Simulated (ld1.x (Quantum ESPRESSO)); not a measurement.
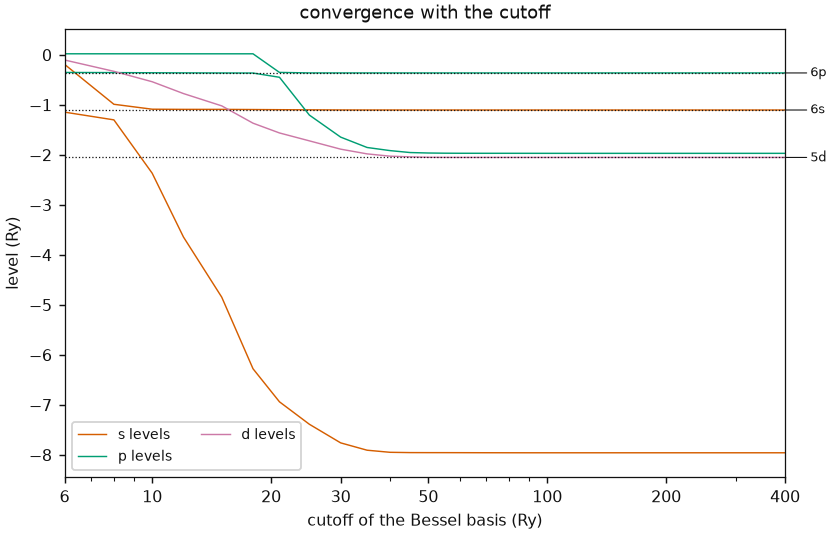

Fig. 1: The pseudo-atom Hamiltonian at the reference potential is diagonalised in spherical Bessel functions (20 bohr box) up to the cutoff. Curves: the lowest levels of each channel that holds a bound state. Dotted lines: the all-electron valence levels.

- Ghost states: below the valence levels: s at -108.3 eV, p at -26.8 eV. A ghost is a state of the pseudo-atom that lies below a valence level of its channel, or is bound in a channel without one, and matches no all-electron valence level; bound levels above the valence ones can be real empty states. In Ry: s -7.96, p -1.97.
- All-electron valence levels: 6s: -1.10 Ry; 6p: -0.36 Ry; 5d: -2.05 Ry.
- Onset of the ghost: the lowest s curve lies clearly below the lowest valence level of its channel from about 8 Ry on and ends at -7.96 Ry.

**Pseudopotential generation: Bi (part 1 of 2)**

- system: bismuth (Bi, Z = 83), core [Xe] 4f14, reference valence 5d10 6s1.5 6p3.5, valence charge 15.
- method: TM potential, PBE, scalar-relativistic, made with ld1.x (Quantum ESPRESSO) 7.5

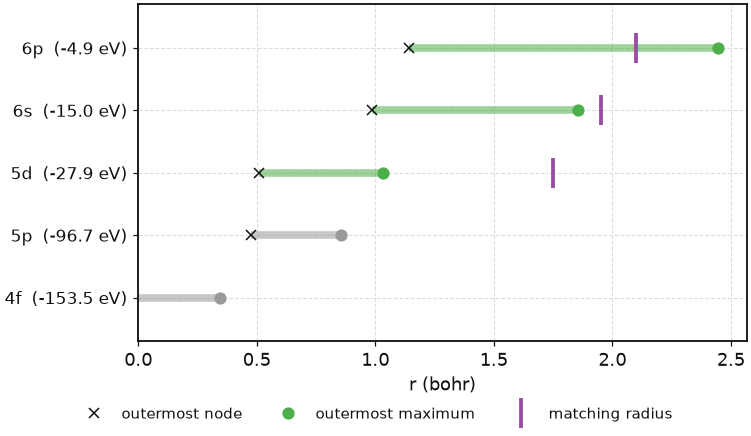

Fig. 2: Outer shells of the all-electron reference atom: each bar runs from the outermost node (or the nucleus) to the outermost maximum of u(r); the tick is the radius chosen for the pseudo-wave. Shells without a tick have no pseudo-wave of their own. Levels, nodes and maxima are from ld1.x, scalar-relativistic.

- Radii against the shells: 5d: 1.75 bohr, outside the maximum; 6s: 1.95 bohr, outside the maximum; 6p: 2.10 bohr, between node and maximum.

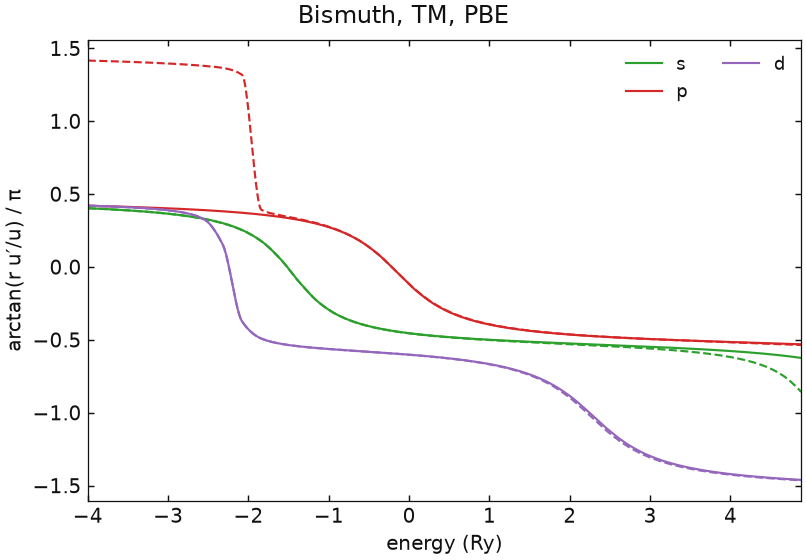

Fig. 3: Unwrapped phase arctan(r u′/u) in units of π against energy, all-electron (solid) and pseudo (dashed); the pseudo phase is matched to the all-electron one at the reference energy. Here u = r R(r). A near-vertical step is a level narrower than the spacing of the points behind the curves.

- Range over which the phases agree within 0.05 rad: s: up to about 3.3 Ry; p: from about -1.7 Ry upwards; d: up to about 2.2 Ry.
- Ghost states: Going away from the reference energies, the phases part by more than π/2 in: p at about -2.0 Ry (below its reference energy, pseudo phase higher, at the flagged ghost). Such a step is either a state that only one of the two atoms has or an ordinary level shifted in energy. The separate test gives: ghost states below the valence levels: s at -108.3 eV, p at -26.8 eV. The other bound ghosts lie below the range of the plot.

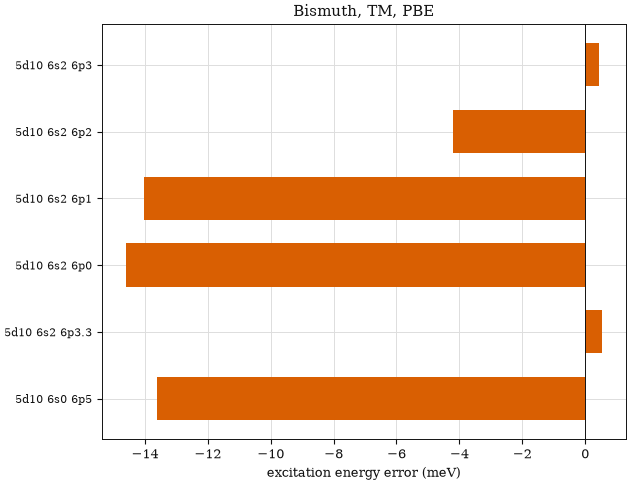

Fig. 4: Errors, all-electron minus pseudo, of the energies of valence configurations relative to the unpolarised reference 5d10 6s1.5 6p3.5. Not all tests gave a result: 1 of 7 tests not solved.

- Worst configuration: 5d10 6s2 6p0 (charge +3): the error is -15 meV on an all-electron energy of +41.50 eV relative to the reference, or 0.035 %.
- Configurations within 10 meV and within 50 meV: 3 and 6 of 6. The potential isn't sound: its ghost test gives ghost states below the valence levels: s at -108.3 eV, p at -26.8 eV.

Input and output of the run follow.

**Input**
```
 &input
   title='Bi', zed=83., rel=1, dft='PBE', iswitch=3,
   config='[Xe] 4f14 5d10 6s1.5 6p3.5',
   nld=3, rlderiv=2.30, eminld=-4.0, emaxld=5.0, deld=0.02
 /
 &inputp
   pseudotype=2, tm=.true., lloc=2,
   nlcc=.false.,
   file_pseudopw='Bi.UPF', file_wfcaegen='ae.wfc', file_wfcncgen='nc.wfc', file_beta='beta', file_chi='chi'
 /
3
6S  1  0   1.50   0.00  1.95  1.95  0.0
6P  2  1   3.50   0.00  2.10  2.10  0.0
5D  3  2  10.00   0.00  1.75  1.75  0.0
 &test
   configts(1)='5d10 6s1.5 6p3.5'
 /
```

**Input of the test run**
```
 &input
   title='Bi', zed=83., rel=1, dft='PBE', iswitch=2,
   config='[Xe] 4f14 5d10 6s1.5 6p3.5'
 /
 &test
   file_pseudo='Bi.UPF', nconf=8,
   configts(1)='5d10 6s1.5 6p3.5',
   configts(2)='5d10 6s2 6p3',
   configts(3)='5d10 6s2 6p2',
   configts(4)='5d10 6s2 6p1',
   configts(5)='5d10 6s2 6p0',
   configts(6)='5d9 6s2 6p3',
   configts(7)='5d10 6s2 6p3.3',
   configts(8)='5d10 6s0 6p5'
 /
```

Launched with:
```bash
ld1.x < Bi.in > Bi.out
```

**Output**
```
     Program LD1 v.7.5
     --------------------------- All-electron run ----------------------------

     Bi
     scalar relativistic calculation

     atomic number is 83.00
     dft =PBE   lsd =0 sic =0 latt =0  beta=0.20 tr2=1.0E-14
     Exchange-correlation= PBE
                           (   1   4   3   4   0   0   0)
     mesh =1283 r(mesh) = 100.09897 a.u. xmin = -7.00 dx = 0.01250
     1 Ry =  13.60569312 eV, c = 137.03599908

     n l     nl                  e(Ry)          e(Ha)          e(eV)
     1 0     1S 1( 2.00)     -6665.5738     -3332.7869    -90689.7522
     2 0     2S 1( 2.00)     -1197.6538      -598.8269    -16294.9098
     2 1     2P 1( 6.00)     -1024.2281      -512.1140    -13935.3332
     3 0     3S 1( 2.00)      -289.1501      -144.5750     -3934.0873
     3 1     3P 1( 6.00)      -239.6180      -119.8090     -3260.1690
     4 0     4S 1( 2.00)       -66.4209       -33.2104      -903.7023
     4 1     4P 1( 6.00)       -50.1966       -25.0983      -682.9592
     3 2     3D 1(10.00)      -189.9494       -94.9747     -2584.3936
     5 0     5S 1( 2.00)       -11.6628        -5.8314      -158.6804
     5 1     5P 1( 6.00)        -7.1104        -3.5552       -96.7421
     4 2     4D 1(10.00)       -31.6747       -15.8373      -430.9560
     4 3     4F 1(14.00)       -11.2812        -5.6406      -153.4885
     5 2     5D 1(10.00)        -2.0509        -1.0255       -27.9045
     6 0     6S 1( 1.50)        -1.1025        -0.5512       -14.9996
     6 1     6P 1( 3.50)        -0.3611        -0.1806        -4.9136

     final scf error:  3.8E-15 reached in  28 iterations

     Etot =  -43061.184200 Ry,  -21530.592100 Ha, -585877.257739 eV

     Ekin =   48864.076267 Ry,   24432.038134 Ha,  664829.626433 eV
     Encl = -107655.776680 Ry,  -53827.888340 Ha,-1464731.460430 eV
     Eh   =   16519.538405 Ry,    8259.769203 Ha,  224759.770075 eV
     Exc  =    -789.022192 Ry,    -394.511096 Ha,  -10735.193818 eV

     normalization and overlap integrals

     s(1S/1S) =  1.000000  <r> =   0.0158  <r2> =    0.0003  r(max) =   0.0096
     s(2S/2S) =  1.000000  <r> =   0.0665  <r2> =    0.0052  r(max) =   0.0561
     s(2P/2P) =  1.000000  <r> =   0.0605  <r2> =    0.0045  r(max) =   0.0471
     s(3S/3S) =  1.000000  <r> =   0.1716  <r2> =    0.0337  r(max) =   0.1582
     s(3P/3P) =  1.000000  <r> =   0.1737  <r2> =    0.0350  r(max) =   0.1582
     s(4S/4S) =  1.000000  <r> =   0.3770  <r2> =    0.1603  r(max) =   0.3565
     s(4P/4P) =  1.000000  <r> =   0.4026  <r2> =    0.1841  r(max) =   0.3748
     s(3D/3D) =  1.000000  <r> =   0.1575  <r2> =    0.0290  r(max) =   0.1295
     s(5S/5S) =  1.000000  <r> =   0.8308  <r2> =    0.7729  r(max) =   0.7739
     s(5P/5P) =  1.000000  <r> =   0.9479  <r2> =    1.0124  r(max) =   0.8553
     s(4D/4D) =  1.000000  <r> =   0.4225  <r2> =    0.2059  r(max) =   0.3795
     s(4F/4F) =  1.000000  <r> =   0.4410  <r2> =    0.2321  r(max) =   0.3434
     s(5D/5D) =  1.000000  <r> =   1.2318  <r2> =    1.7565  r(max) =   1.0316
     s(6S/6S) =  1.000000  <r> =   2.1591  <r2> =    5.2771  r(max) =   1.8564
     s(6P/6P) =  1.000000  <r> =   3.0087  <r2> =   10.4813  r(max) =   2.4441

     ------------------------ End of All-electron run ------------------------

     --------------------- Generating NC pseudopotential ---------------------

      Generating local pot.: lloc=2, matching radius rcloc =   1.7500

      Wfc   6S  rcut= 1.927  Using Troullier-Martins method

      Wfc   6P  rcut= 2.077  Using Troullier-Martins method

     ------------------- End of pseudopotential generation -------------------

     --------------------------- All-electron run ----------------------------

     Bi
     scalar relativistic calculation

     atomic number is 83.00
     dft =PBE   lsd =0 sic =0 latt =0  beta=0.20 tr2=1.0E-14
     Exchange-correlation= PBE
                           (   1   4   3   4   0   0   0)
     mesh =1283 r(mesh) = 100.09897 a.u. xmin = -7.00 dx = 0.01250
     1 Ry =  13.60569312 eV, c = 137.03599908

     n l     nl                  e(Ry)          e(Ha)          e(eV)
     1 0     1S 1( 2.00)     -6665.5738     -3332.7869    -90689.7522
     2 0     2S 1( 2.00)     -1197.6538      -598.8269    -16294.9098
     2 1     2P 1( 6.00)     -1024.2281      -512.1140    -13935.3332
     3 0     3S 1( 2.00)      -289.1501      -144.5750     -3934.0873
     3 1     3P 1( 6.00)      -239.6180      -119.8090     -3260.1690
     4 0     4S 1( 2.00)       -66.4209       -33.2104      -903.7023
     4 1     4P 1( 6.00)       -50.1966       -25.0983      -682.9592
     3 2     3D 1(10.00)      -189.9494       -94.9747     -2584.3936
     5 0     5S 1( 2.00)       -11.6628        -5.8314      -158.6804
     5 1     5P 1( 6.00)        -7.1104        -3.5552       -96.7421
     4 2     4D 1(10.00)       -31.6747       -15.8373      -430.9560
     4 3     4F 1(14.00)       -11.2812        -5.6406      -153.4885
     5 2     5D 1(10.00)        -2.0509        -1.0255       -27.9045
     6 0     6S 1( 1.50)        -1.1025        -0.5512       -14.9996
     6 1     6P 1( 3.50)        -0.3611        -0.1806        -4.9136

     final scf error:  3.8E-15 reached in  28 iterations

     Etot =  -43061.184200 Ry,  -21530.592100 Ha, -585877.257739 eV

     Ekin =   48864.076267 Ry,   24432.038134 Ha,  664829.626433 eV
     Encl = -107655.776680 Ry,  -53827.888340 Ha,-1464731.460430 eV
     Eh   =   16519.538405 Ry,    8259.769203 Ha,  224759.770075 eV
     Exc  =    -789.022192 Ry,    -394.511096 Ha,  -10735.193818 eV

     normalization and overlap integrals

     s(1S/1S) =  1.000000  <r> =   0.0158  <r2> =    0.0003  r(max) =   0.0096
     s(2S/2S) =  1.000000  <r> =   0.0665  <r2> =    0.0052  r(max) =   0.0561
     s(2P/2P) =  1.000000  <r> =   0.0605  <r2> =    0.0045  r(max) =   0.0471
     s(3S/3S) =  1.000000  <r> =   0.1716  <r2> =    0.0337  r(max) =   0.1582
     s(3P/3P) =  1.000000  <r> =   0.1737  <r2> =    0.0350  r(max) =   0.1582
     s(4S/4S) =  1.000000  <r> =   0.3770  <r2> =    0.1603  r(max) =   0.3565
     s(4P/4P) =  1.000000  <r> =   0.4026  <r2> =    0.1841  r(max) =   0.3748
     s(3D/3D) =  1.000000  <r> =   0.1575  <r2> =    0.0290  r(max) =   0.1295
     s(5S/5S) =  1.000000  <r> =   0.8308  <r2> =    0.7729  r(max) =   0.7739
     s(5P/5P) =  1.000000  <r> =   0.9479  <r2> =    1.0124  r(max) =   0.8553
     s(4D/4D) =  1.000000  <r> =   0.4225  <r2> =    0.2059  r(max) =   0.3795
     s(4F/4F) =  1.000000  <r> =   0.4410  <r2> =    0.2321  r(max) =   0.3434
     s(5D/5D) =  1.000000  <r> =   1.2318  <r2> =    1.7565  r(max) =   1.0316
     s(6S/6S) =  1.000000  <r> =   2.1591  <r2> =    5.2771  r(max) =   1.8564
     s(6P/6P) =  1.000000  <r> =   3.0087  <r2> =   10.4813  r(max) =   2.4441

     ------------------------ End of All-electron run ------------------------

     Computing logarithmic derivative in   2.31042
     Computing logarithmic derivative in   2.31042
     Computing the partial wave expansion
     R is outside the sphere for l=    0 j= 0.00
     R is outside the sphere for l=    1 j= 0.00
       no projector for channel:   2

     ---------------------- Testing the pseudopotential ----------------------

     Bi
     scalar relativistic calculation

     atomic number is 83.00   valence charge is 15.00
     dft =PBE   lsd =0 sic =0 latt =0  beta=0.20 tr2=1.0E-14
     mesh =1283 r(mesh) = 100.09897 xmin = -7.00 dx = 0.01250

     n l     nl             e AE (Ry)        e PS (Ry)    De AE-PS (Ry)
     3 2     5D   1(10.00)       -2.05094       -2.05095        0.00001
     1 0     6S   1( 1.50)       -1.10245       -1.10246        0.00001
     2 1     6P   1( 3.50)       -0.36114       -0.36114       -0.00000

     eps = 6.6E-15  iter = 32

     Etot =  -43061.184200 Ry,  -21530.592100 Ha, -585877.257739 eV
     Etotps =  -140.725748 Ry,     -70.362874 Ha,   -1914.671344 eV

     Ekin =      80.111232 Ry,      40.055616 Ha,    1089.968838 eV
     Encl =    -330.466070 Ry,    -165.233035 Ha,   -4496.219936 eV
     Ehrt =     122.071044 Ry,      61.035522 Ha,    1660.861166 eV
     Ecxc =     -15.918411 Ry,      -7.959205 Ha,    -216.581010 eV
     Epseu=       3.476456 Ry,       1.738228 Ha,      47.299598 eV

     ---------------------- End of pseudopotential test ----------------------
```

**Output of the test run (extracts)**
```
     ---------------------- Testing the pseudopotential ----------------------

     Bi
     scalar relativistic calculation

     atomic number is 83.00   valence charge is 15.00
     dft =PBE   lsd =0 sic =0 latt =0  beta=0.20 tr2=1.0E-14
     mesh =1283 r(mesh) = 100.09897 xmin = -7.00 dx = 0.01250

     n l     nl             e AE (Ry)        e PS (Ry)    De AE-PS (Ry)
     3 2     5D   1(10.00)       -2.05094       -2.05095        0.00001
     1 0     6S   1( 1.50)       -1.10245       -1.10246        0.00001
     2 1     6P   1( 3.50)       -0.36114       -0.36114       -0.00000

     eps = 6.6E-15  iter = 32

     Etot =  -43061.184200 Ry,  -21530.592100 Ha, -585877.257739 eV
     Etotps =  -140.725748 Ry,     -70.362874 Ha,   -1914.671344 eV

     Ekin =      80.111232 Ry,      40.055616 Ha,    1089.968838 eV
     Encl =    -330.466070 Ry,    -165.233035 Ha,   -4496.219936 eV
     Ehrt =     122.071044 Ry,      61.035522 Ha,    1660.861166 eV
     Ecxc =     -15.918411 Ry,      -7.959205 Ha,    -216.581010 eV
     Epseu=       3.476456 Ry,       1.738228 Ha,      47.299598 eV

     ---------------------- End of pseudopotential test ----------------------

     ---------------------- Testing the pseudopotential ----------------------

     Bi
     scalar relativistic calculation

     atomic number is 83.00   valence charge is 15.00
     dft =PBE   lsd =0 sic =0 latt =0  beta=0.20 tr2=1.0E-14
     mesh =1283 r(mesh) = 100.09897 xmin = -7.00 dx = 0.01250

     n l     nl             e AE (Ry)        e PS (Ry)    De AE-PS (Ry)
     3 2     5D   1(10.00)       -1.99050       -1.98913       -0.00137
     1 0     6S   1( 2.00)       -1.06401       -1.06375       -0.00026
     2 1     6P   1( 3.00)       -0.33594       -0.33586       -0.00008

     eps = 6.4E-15  iter = 30

     Etot =  -43061.551493 Ry,  -21530.775746 Ha, -585882.255013 eV
     Etotps =  -141.093074 Ry,     -70.546537 Ha,   -1919.669064 eV
     dEtot_ae =      -0.367293 Ry
     dEtot_ps =      -0.367326 Ry,   Delta E=       0.000033 Ry

     Ekin =      79.768218 Ry,      39.884109 Ha,    1085.301896 eV
     Encl =    -331.458754 Ry,    -165.729377 Ha,   -4509.726091 eV
     Ehrt =     122.865413 Ry,      61.432706 Ha,    1671.669102 eV
     Ecxc =     -16.001214 Ry,      -8.000607 Ha,    -217.707611 eV
     Epseu=       3.733264 Ry,       1.866632 Ha,      50.793640 eV

     ---------------------- End of pseudopotential test ----------------------

     ---------------------- Testing the pseudopotential ----------------------

     Bi
     scalar relativistic calculation

     atomic number is 83.00   valence charge is 15.00
     dft =PBE   lsd =0 sic =0 latt =0  beta=0.20 tr2=1.0E-14
     mesh =1283 r(mesh) = 100.09897 xmin = -7.00 dx = 0.01250

     n l     nl             e AE (Ry)        e PS (Ry)    De AE-PS (Ry)
     3 2     5D   1(10.00)       -2.58649       -2.58443       -0.00206
     1 0     6S   1( 2.00)       -1.62502       -1.62513        0.00011
     2 1     6P   1( 2.00)       -0.84073       -0.84094        0.00021

     eps = 8.2E-15  iter = 19

     Etot =  -43060.969920 Ry,  -21530.484960 Ha, -585874.342311 eV
     Etotps =  -140.511160 Ry,     -70.255580 Ha,   -1911.751727 eV
     dEtot_ae =       0.214280 Ry
     dEtot_ps =       0.214588 Ry,   Delta E=      -0.000308 Ry

     Ekin =      79.643715 Ry,      39.821858 Ha,    1083.607947 eV
     Encl =    -322.551360 Ry,    -161.275680 Ha,   -4388.534819 eV
     Ehrt =     114.393491 Ry,      57.196746 Ha,    1556.402735 eV
     Ecxc =     -15.556646 Ry,      -7.778323 Ha,    -211.658953 eV
     Epseu=       3.559640 Ry,       1.779820 Ha,      48.431363 eV

     ---------------------- End of pseudopotential test ----------------------

     ---------------------- Testing the pseudopotential ----------------------

     Bi
     scalar relativistic calculation

     atomic number is 83.00   valence charge is 15.00
     dft =PBE   lsd =0 sic =0 latt =0  beta=0.20 tr2=1.0E-14
     mesh =1283 r(mesh) = 100.09897 xmin = -7.00 dx = 0.01250

     n l     nl             e AE (Ry)        e PS (Ry)    De AE-PS (Ry)
     3 2     5D   1(10.00)       -3.27313       -3.26777       -0.00537  !
     1 0     6S   1( 2.00)       -2.25679       -2.25668       -0.00011
     2 1     6P   1( 1.00)       -1.41074       -1.41073       -0.00002

     eps = 2.6E-15  iter = 18

     Etot =  -43059.849300 Ry,  -21529.924650 Ha, -585859.095501 eV
     Etotps =  -139.389817 Ry,     -69.694909 Ha,   -1896.495080 eV
     dEtot_ae =       1.334900 Ry
     dEtot_ps =       1.335931 Ry,   Delta E=      -0.001031 Ry

     Ekin =      79.464998 Ry,      39.732499 Ha,    1081.176375 eV
     Encl =    -312.341903 Ry,    -156.170951 Ha,   -4249.628078 eV
     Ehrt =     105.286016 Ry,      52.643008 Ha,    1432.489226 eV
     Ecxc =     -15.046609 Ry,      -7.523304 Ha,    -204.719544 eV
     Epseu=       3.247680 Ry,       1.623840 Ha,      44.186942 eV

     ---------------------- End of pseudopotential test ----------------------
```

(Continued in part 2.) Outcome of the run: generated, with a ghost state.

Timing: the run behind this took 1.6 s of wall time on one thread (processor not recorded).
